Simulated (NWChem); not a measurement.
**One shape, several levels: C8H10 (ethylbenzene)**

Aim: a comparison of 4 runs (HF/STO-3G, B2PLYP/6-31G, B3LYP/6-31G*, B2PLYP/pcseg-1) of C8H10 (ethylbenzene). 

The calculation is run with NWChem 7.3.0.

## 1. Starting point

The species is C8H10 (18 atoms), meant as a singlet with charge 0. As SMILES, `CCc1ccccc1`. Geometry: relaxed at PBE0-D4/def2-TZVP. This is one conformer, not always the lowest.

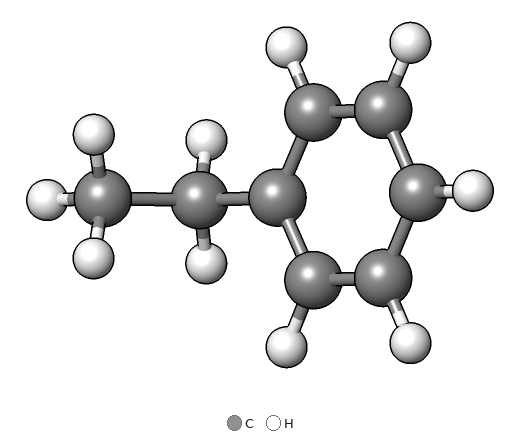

Viewed from a chosen angle; carbon grey, hydrogen white.

## 2. Energy and gradient at HF/STO-3G (run 1)

c8h10.nw reads:

```
start c8h10
title "C8H10"
memory total 2200 mb
geometry units angstroms noautosym nocenter noautoz
   C        2.478500       0.173600      -0.482700
   C        1.451700      -0.937500      -0.287200
   C        0.076800      -0.400000      -0.014700
   C       -0.799900      -0.120500      -1.058800
   C       -2.053200       0.418900      -0.813500
   C       -2.452400       0.688700       0.487000
   C       -1.589500       0.412900       1.537200
   C       -0.337500      -0.126800       1.285500
   H        2.541500       0.805800       0.406200
   H        3.471700      -0.237200      -0.679300
   H        2.202800       0.814500      -1.323600
   H        1.424800      -1.570200      -1.179500
   H        1.762700      -1.579100       0.542800
   H       -0.495900      -0.333800      -2.079200
   H       -2.723100       0.624700      -1.641000
   H       -3.433200       1.107100       0.681600
   H       -1.894600       0.614400       2.558000
   H        0.331100      -0.344200       2.112900
end
basis spherical bse
   * library STO-3G
end
scf
   thresh 1e-08
   maxiter 80
   print low
end
task scf gradient
```

The run is started by

```
$ nwchem c8h10.nw > c8h10.out
```

What it wrote:

```text
[...]
  functions       =    50
[...]
  wavefunction    = RHF
[...]
         Total SCF energy =   -305.054478870552
      One-electron energy =  -1090.906375969299
      Two-electron energy =    444.170784624263
 Nuclear repulsion energy =    341.681112474484
        Time for solution =      8.5s
[...]
                         RHF ENERGY GRADIENTS
    atom               coordinates                        gradient
                 x          y          z           x          y          z
   1 C       4.683686   0.328056  -0.912171   -0.014848  -0.017551   0.002874
   2 C       2.743315  -1.771618  -0.542729   -0.010962   0.028123   0.002277
   3 C       0.145131  -0.755890  -0.027779    0.022139  -0.009765  -0.004382
   4 C      -1.511592  -0.227712  -2.000842   -0.000052   0.000319   0.003062
   5 C      -3.879985   0.791606  -1.537292    0.000524   0.000506   0.000516
   6 C      -4.634364   1.301454   0.920297    0.000295  -0.000046  -0.000122
   7 C      -3.003719   0.780268   2.904887    0.000208   0.000542  -0.000532
   8 C      -0.637783  -0.239617   2.429243   -0.001070   0.000135  -0.002781
   9 H       4.802739   1.522741   0.767607    0.000135   0.003926   0.004071
  10 H       6.560562  -0.448243  -1.283691    0.005486  -0.001286  -0.001088
  11 H       4.162688   1.539182  -2.501241   -0.001402   0.003979  -0.003813
[...]
```

Run time: 11 s. Hardware: 1 thread of Intel Xeon Platinum 8488C (Sapphire Rapids), shared host; peak memory 0.098 GiB.

## 3. A single-point energy at B2PLYP/6-31G (run 2)

job.nw reads:

```
start job
title "C8H10 energy"
memory total 2200 mb
geometry noautosym nocenter noautoz
C      2.478500     0.173600    -0.482700
C      1.451700    -0.937500    -0.287200
C      0.076800    -0.400000    -0.014700
C     -0.799900    -0.120500    -1.058800
C     -2.053200     0.418900    -0.813500
C     -2.452400     0.688700     0.487000
C     -1.589500     0.412900     1.537200
C     -0.337500    -0.126800     1.285500
H      2.541500     0.805800     0.406200
H      3.471700    -0.237200    -0.679300
H      2.202800     0.814500    -1.323600
H      1.424800    -1.570200    -1.179500
H      1.762700    -1.579100     0.542800
H     -0.495900    -0.333800    -2.079200
H     -2.723100     0.624700    -1.641000
H     -3.433200     1.107100     0.681600
H     -1.894600     0.614400     2.558000
H      0.331100    -0.344200     2.112900
end
basis spherical bse
* library 6-31G
end
dft
xc hfexch 0.53 becke88 0.47 lyp 0.73 mp2 0.27
dftmp2 semidirect
grid fine
convergence energy 1e-08
iterations 100
mulliken
end
mp2
freeze core 8
end
task dft
```

The run is started by

```
$ nwchem job.nw > job.out
```

What it wrote:

```text
[...]
          Wavefunction type:  closed shell.
          No. of atoms     :    18
          No. of electrons :    58
[...]
          Charge           :     0
          Spin multiplicity:     1
[...]
          AO basis - number of functions:    92
[...]
              XC Information
              --------------
                     Hartree-Fock (Exact) Exchange  0.530
                    Becke 1988 Exchange Functional  0.470
              Lee-Yang-Parr Correlation Functional  0.730
[...]
 d= 0,ls=0.0,diis     1   -310.0123509144 -6.52D+02  6.58D-03  4.12D-01     4.6
[...]
 d= 0,ls=0.0,diis     8   -310.0791557815 -3.38D-09  1.84D-06  4.80D-08    28.1
         Total DFT energy =     -310.079155781461
      One electron energy =    -1093.721882157861
           Coulomb energy =      488.427987371345
    Exchange-Corr. energy =      -46.466373469429
 Nuclear repulsion energy =      341.681112474484
[...]
      Total Density - Mulliken Population Analysis
     ---------------------------------------------
    Atom       Charge   Shell Charges
 -----------   ------   -------------------------------------------------------
    1 C    6     6.41   2.00  0.66  2.11  0.67  0.97
    2 C    6     6.33   2.00  0.66  2.11  0.68  0.88
    3 C    6     5.93   2.00  0.70  2.07  0.44  0.72
    4 C    6     6.18   2.00  0.70  2.08  0.48  0.92
    5 C    6     6.15   2.00  0.71  2.07  0.48  0.90
    6 C    6     6.16   2.00  0.70  2.07  0.48  0.90
    7 C    6     6.15   2.00  0.71  2.07  0.48  0.90
    8 C    6     6.18   2.00  0.70  2.08  0.48  0.92
    9 H    1     0.85   0.54  0.32
   10 H    1     0.86   0.54  0.32
[...]
  Basis functions       =     92
[...]
```

Wall time 33 s (1 thread of Intel Xeon Platinum 8488C (Sapphire Rapids), shared host); peak memory 0.32 GiB.

Run 3 isn't shown in full; the table further down has it.

## 4. A single-point energy at B2PLYP/pcseg-1 (run 4)

calc.nw reads:

```
start calc
memory total 2200 mb
charge 0

geometry units bohr noautosym nocenter noautoz
   C   4.68368620  0.32805646 -0.91217080
   C   2.74331542 -1.77161824 -0.54272934
   C   0.14513097 -0.75589045 -0.02777897
   C  -1.51159193 -0.22771200 -2.00084202
   C  -3.87998568  0.79160627 -1.53729220
   C  -4.63436435  1.30145438  0.92029662
   C  -3.00371968  0.78026792  2.90488700
   C  -0.63778257 -0.23961727  2.42924293
   H   4.80273895  1.52274131  0.76760675
   H   6.56056219 -0.44824304 -1.28369096
   H   4.16268871  1.53918193 -2.50124150
   H   2.69248178 -2.96724796 -2.22893196
   H   3.33102024 -2.98406652  1.02574334
   H  -0.93711519 -0.63079058 -3.92911856
   H  -5.14591321  1.18051191 -3.10104057
   H  -6.48780773  2.09211579  1.28803733
   H  -3.58027512  1.16104773  4.83391943
   H   0.62568832 -0.65044373  3.99280233
end

basis spherical bse
   C library pcseg-1
   H library pcseg-1
end

dft
   xc hfexch 0.53 becke88 0.47 lyp 0.73 mp2 0.27
   dftmp2 semidirect
   grid fine
   convergence energy 1e-08
   maxiter 100
   mulliken
end

mp2
   freeze core 8
end

task dft energy
```

The run is started by

```
$ nwchem calc.nw > calc.out
```

What it wrote:

```text
[...]
          Wavefunction type:  closed shell.
          No. of atoms     :    18
          No. of electrons :    58
[...]
          Charge           :     0
          Spin multiplicity:     1
[...]
          AO basis - number of functions:   162
[...]
              XC Information
              --------------
                     Hartree-Fock (Exact) Exchange  0.530
                    Becke 1988 Exchange Functional  0.470
              Lee-Yang-Parr Correlation Functional  0.730
[...]
 d= 0,ls=0.0,diis     1   -310.0256506158 -6.52D+02  4.99D-03  4.46D-01     8.4
[...]
 d= 0,ls=0.0,diis     8   -310.0981525687 -2.68D-09  6.65D-07  2.60D-08    60.7
         Total DFT energy =     -310.098152568702
      One electron energy =    -1093.543721525639
           Coulomb energy =      488.230048223671
    Exchange-Corr. energy =      -46.465567117668
 Nuclear repulsion energy =      341.681087850933
[...]
      Total Density - Mulliken Population Analysis
     ---------------------------------------------
    Atom       Charge   Shell Charges
 -----------   ------   -------------------------------------------------------
    1 C    6     6.19   1.99  0.72  0.40  2.13  0.91  0.03
    2 C    6     6.07   1.99  0.73  0.37  2.14  0.79  0.04
    3 C    6     6.31   2.00  0.75  0.42  2.11  0.99  0.05
    4 C    6     6.02   2.00  0.74  0.43  2.11  0.70  0.04
    5 C    6     6.06   2.00  0.74  0.40  2.11  0.78  0.04
    6 C    6     6.08   2.00  0.74  0.41  2.11  0.78  0.04
    7 C    6     6.06   2.00  0.74  0.40  2.11  0.78  0.04
    8 C    6     6.02   2.00  0.74  0.43  2.11  0.70  0.04
    9 H    1     0.91   0.78  0.11  0.02
   10 H    1     0.91   0.78  0.11  0.02
[...]
  Basis functions       =    162
[...]
```

Run time: 80 s. Hardware: 1 thread of Intel Xeon Platinum 8488C (Sapphire Rapids), shared host; peak memory 0.81 GiB.

## 5. All runs side by side

```csv
run,level,task,iteration cap,energy (Eh),wall time
1,HF/STO-3G,gradient,80,-305.054479,11 s
2,B2PLYP/6-31G,energy,100,-310.316070,33 s
3,B3LYP/6-31G* (spherical functions),gradient,100,-310.873172,76 s
4,B2PLYP/pcseg-1,energy,100,-310.452741,80 s
```

## 6. Results

```
                                  quantity          value
                       run 4: total energy  -310.45274 Eh
           run 4: dipole moment (SCF part)         0.38 D
  run 4: HOMO energy (SCF part's orbitals)       -7.70 eV
  run 4: LUMO energy (SCF part's orbitals)        1.26 eV
run 4: HOMO–LUMO gap (SCF part's orbitals)        8.96 eV
```

Over runs 2, 3, 4 the dipole moment (its size) runs from 0.27 D (B3LYP/6-31G*) to 0.38 D (B2PLYP/pcseg-1). The two ends differ in method and basis. A double hybrid's value is that of its SCF part. Over runs 2, 3, 4 the HOMO–LUMO gap runs from 6.63 eV (B3LYP/6-31G*) to 9.25 eV (B2PLYP/6-31G). Totals of different functionals can't be ranked against each other. In run 1 the basis is minimal, so the values are rough. All runs together took 3.3 min, the longest 80 s.
